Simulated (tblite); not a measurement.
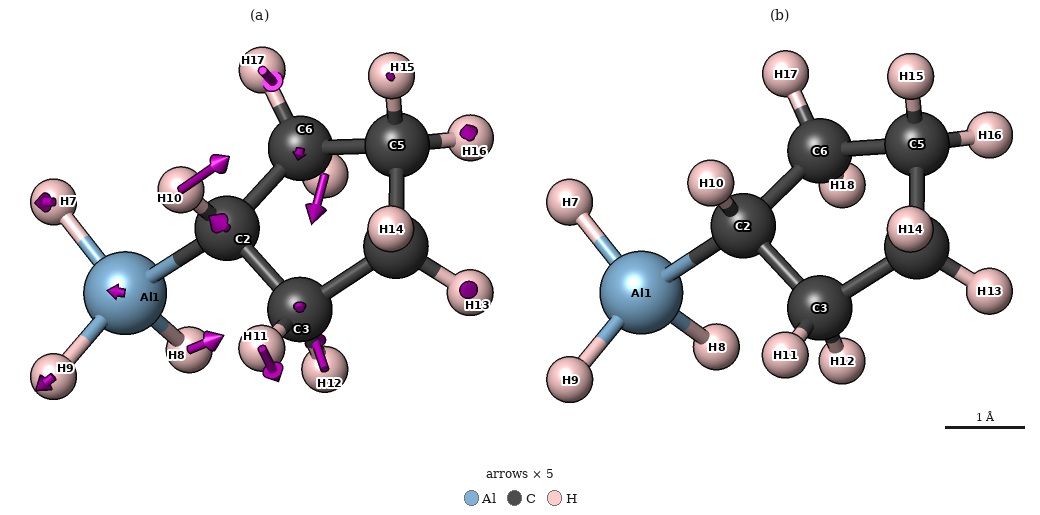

The structure of C₅H₁₂Al (charge −1) before (left) and after (right) a relaxation, at one scale. The purple arrows give the displacements, magnified 5 times.

The picture is a ball-and-stick view, seen at a tilt.

All numbers below come from GFN2-xTB geometry optimisation, gas phase in tblite 0.8.0. 

### Describe what moved and what it gained.

After 33 geometry steps the energy has fallen by 18.0 kJ/mol. An H atom moves most after the best rigid fit: 0.21 Å. By element the largest moves are H 0.21 Å, C 0.08 Å, Al 0.05 Å. Among the contacts that change: Al–C 2.024 → 2.069 Å, C–H 1.131 → 1.094 Å, Al–H 1.599 → 1.620 Å, C–C 1.524 → 1.539 Å. Among the angles between lasting bonds that change: Al–C–H 107.7° → 119.1°, C–Al–H 109.4° → 105.0°, C–C–C 104.6° → 100.6°.
